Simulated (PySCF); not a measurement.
# CBr3F (tribromofluoromethane) at 5 levels

Aim: a comparison of 5 runs (HF/cc-pVDZ, PBE0/3-21G, B3LYP/6-31G*, TPSS/def2-SVPD) of CBr3F (tribromofluoromethane). The job is set up through a Python script.

Program for the calculation: PySCF 2.14.0.

## (1) The molecule

CBr3F: 5 atoms, total charge 0, spin state singlet. As SMILES, `FC(Br)(Br)Br`. The coordinates come from a PBE0-D4/def2-TZVP relaxation.

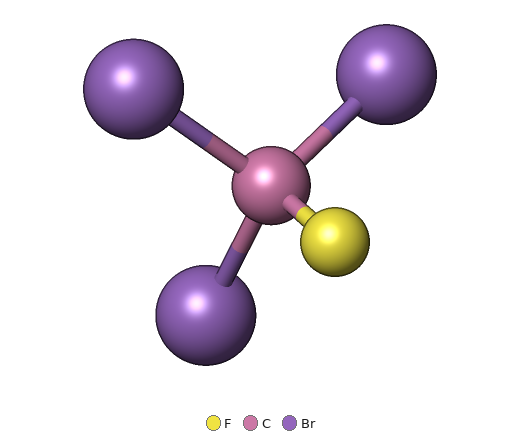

The structure, seen from a chosen angle (fluorine yellow, carbon pink, bromine purple).

## (2) Energy and forces at HF/cc-pVDZ (run 1)

calc.py reads:

```python
# FC(Br)(Br)Br
import pyscf.grad
from pyscf import gto, scf

mol = gto.Mole()
mol.atom = '''
F      2.262493    -1.470604     0.150781
C      0.157849    -0.102820     0.010356
Br    -1.839138    -0.749144     2.998542
Br    -1.667816    -1.101540    -2.990170
Br     1.086593     3.424127    -0.169508
'''
mol.max_memory = 1860
mol.basis = 'cc-pvdz'
mol.unit = 'bohr'
mol.spin = 0
mol.verbose = 3
mol.build()

myscf = scf.RHF(mol)
myscf.conv_tol = 1e-10
myscf.kernel()
if not myscf.converged:
    myscf = myscf.newton().run(myscf.mo_coeff, myscf.mo_occ)

e_final = myscf.e_tot
print('E(%s) = %.9f' % ('HF', e_final))
grad = myscf.Gradients().kernel()
myscf.analyze()
```

Started as:

```sh
OMP_NUM_THREADS=1 python calc.py
```

Standard output:

```text
converged SCF energy = -7854.42061807837
[... 23 lines left out ...]
MO #14  energy= -58.5978807413097  occ= 2
[... 18 lines left out ...]
MO #33  energy= -3.23747479223867  occ= 2
[... 18 lines left out ...]
MO #52  energy= -0.707639882827855 occ= 2
[... 18 lines left out ...]
MO #71  energy= 0.638405350490957  occ= 0
[... 18 lines left out ...]
MO #90  energy= 1.1080899340038    occ= 0
[... 18 lines left out ...]
MO #109 energy= 4.45383796648521   occ= 0
[... 6 lines left out ...]
Dipole moment(X, Y, Z, Debye): -0.56793,  0.36840, -0.03829
```

Run time: 82 s. Hardware: 1 thread of Intel Xeon at 2.50GHz (Skylake/Cascade Lake), shared host; peak memory 0.25 GiB.

## (3) Energy and forces at PBE0/3-21G (run 2)

job.py reads:

```python
# FC(Br)(Br)Br
from pyscf import gto, dft

molecule = gto.Mole()
molecule.atom = '''
F      2.262493    -1.470604     0.150781
C      0.157849    -0.102820     0.010356
Br    -1.839138    -0.749144     2.998542
Br    -1.667816    -1.101540    -2.990170
Br     1.086593     3.424127    -0.169508
'''
molecule.unit = 'bohr'
molecule.basis = '3-21g'
molecule.max_memory = 1860
molecule.verbose = 4
molecule.build()

myscf = dft.RKS(molecule, xc='pbe0')
myscf.conv_tol = 1e-10
myscf.grids.level = 5
myscf.kernel()
if not myscf.converged:
    myscf = myscf.newton().run(myscf.mo_coeff, myscf.mo_occ)

e_tot = myscf.e_tot
print(f'total energy: {e_tot:.8f} hartree')
grad = myscf.nuc_grad_method().kernel()
myscf.analyze()
```

Started as:

```sh
OMP_NUM_THREADS=1 python job.py
```

Standard output:

```text
PySCF version 2.14.0

[... 96 lines left out ...]
MO #4   energy= -62.2903842097944  occ= 2
[... 15 lines left out ...]
MO #20  energy= -8.73236757868869  occ= 2
[... 15 lines left out ...]
MO #36  energy= -2.56833293663479  occ= 2
[... 15 lines left out ...]
MO #52  energy= -0.542564771649481 occ= 2
[... 15 lines left out ...]
MO #68  energy= 0.585429953279754  occ= 0
[... 15 lines left out ...]
MO #84  energy= 3.54551822386155   occ= 0
[... 92 lines left out ...]
Dipole moment(X, Y, Z, Debye): -0.49663,  0.32215, -0.03367
```

Run time: 44 s. Hardware: 1 thread of Intel Xeon at 2.50GHz (Skylake/Cascade Lake), shared host; peak memory 0.82 GiB.

## (4) Energy and gradient at B3LYP/6-31G(d) (spherical functions) (run 3)

input.py reads:

```python
from pyscf import gto, dft

mol = gto.Mole()
mol.atom = '''
F      1.197260    -0.778210     0.079790
C      0.083530    -0.054410     0.005480
Br    -0.973230    -0.396430     1.586760
Br    -0.882570    -0.582910    -1.582330
Br     0.575000     1.811970    -0.089700
'''
mol.charge = 0
mol.basis = '6-31g*'
mol.verbose = 4
mol.max_memory = 1860
mol.build()

mf = dft.RKS(mol)
mf.xc = 'b3lyp'
mf.grids.level = 5
mf.conv_tol = 1e-10
mf.kernel()
if not mf.converged:
    mf = mf.newton().run(mf.mo_coeff, mf.mo_occ)

e_final = mf.e_tot
print(f'total energy: {e_final:.8f} hartree')
grad = mf.nuc_grad_method().kernel()
mf.analyze()
```

Started as:

```sh
OMP_NUM_THREADS=1 python input.py
```

Standard output:

```text
PySCF version 2.14.0

[... 104 lines left out ...]
MO #9   energy= -56.3627112924718  occ= 2
[... 22 lines left out ...]
MO #32  energy= -2.66517763586406  occ= 2
[... 22 lines left out ...]
MO #55  energy= -0.344699403882625 occ= 2
[... 22 lines left out ...]
MO #78  energy= 0.468919337513596  occ= 0
[... 22 lines left out ...]
MO #101 energy= 1.78635385564977   occ= 0
[... 22 lines left out ...]
MO #124 energy= 4.95130022973111   occ= 0
[... 132 lines left out ...]
Dipole moment(X, Y, Z, Debye): -0.26693,  0.17275, -0.01823
```

It took 2.7 min on 1 thread of Intel Xeon at 2.50GHz (Skylake/Cascade Lake), shared host; peak memory 1.3 GiB.

Run 4 isn't shown in full; the table further down has it.

## (5) Energy and gradient at TPSS/def2-SVPD (run 5)

input.py reads:

```python
import pyscf.grad
from pyscf import gto, dft

mol = gto.M(
    atom='''
F      2.262493    -1.470604     0.150781
C      0.157849    -0.102820     0.010356
Br    -1.839138    -0.749144     2.998542
Br    -1.667816    -1.101540    -2.990170
Br     1.086593     3.424127    -0.169508
''',
    max_memory=1860,
    spin=0,
    basis='def2-svpd',
    verbose=3,
    unit='bohr',
)

calc0 = dft.RKS(mol)
calc0.xc = 'tpss'
calc0.grids.level = 5
calc0.conv_tol = 1e-10
calc0.kernel()
if not calc0.converged:
    calc0 = calc0.newton().run(calc0.mo_coeff, calc0.mo_occ)

etot = calc0.e_tot
print('Final energy', etot)
grad = calc0.Gradients().kernel()
dip = calc0.dip_moment()
pop, q = calc0.mulliken_pop()
```

Started as:

```sh
OMP_NUM_THREADS=1 python input.py
```

Standard output:

```text
converged SCF energy = -7859.11570518651
Final energy -7859.115705186514
[... 8 lines left out ...]
Dipole moment(X, Y, Z, Debye): -0.33854,  0.21942, -0.02294
[... 172 lines left out ...]
charge of    4Br =      0.03294
```

It took 3.6 min on 1 thread of Intel Xeon at 2.50GHz (Skylake/Cascade Lake), shared host; peak memory 2.1 GiB.

## (6) All runs side by side

```csv
run,level,integration grid,Cartesian functions,energy (Eh),dipole moment (D),HOMO energy (eV),LUMO energy (eV),wall time
1,HF/cc-pVDZ,–,no,-7854.420618,0.68,-11.26,1.65,82 s
2,PBE0/3-21G,5,no,-7821.449093,0.59,-7.99,-1.97,44 s
3,B3LYP/6-31G* (spherical functions),5,no,-7859.529833,0.32,-7.96,-2.44,2.7 min
4,B3LYP/6-31G* (Cartesian functions),5,yes,-7859.557399,0.31,-7.95,-2.45,2.8 min
5,TPSS/def2-SVPD,5,no,-7859.115705,0.40,-7.19,-3.17,3.6 min
```

## (7) Outcome

| quantity | value |
| --- | --- |
| run 5: total energy | -7859.11571 Eh |
| run 5: dipole moment | 0.40 D |
| run 5: HOMO energy | -7.19 eV |
| run 5: LUMO energy | -3.17 eV |
| run 5: HOMO–LUMO gap | 4.01 eV |
| run 5: largest force on an atom | 0.778 eV/Å |

The dipole moment (its size) runs from 0.31 D (B3LYP/6-31G*) to 0.68 D (HF/cc-pVDZ). The two ends differ in method and basis. The HOMO–LUMO gap runs from 4.01 eV (TPSS/def2-SVPD) to 12.91 eV (HF/cc-pVDZ). Totals of different functionals can't be ranked against each other. All runs together took 11 min, the longest 3.6 min.
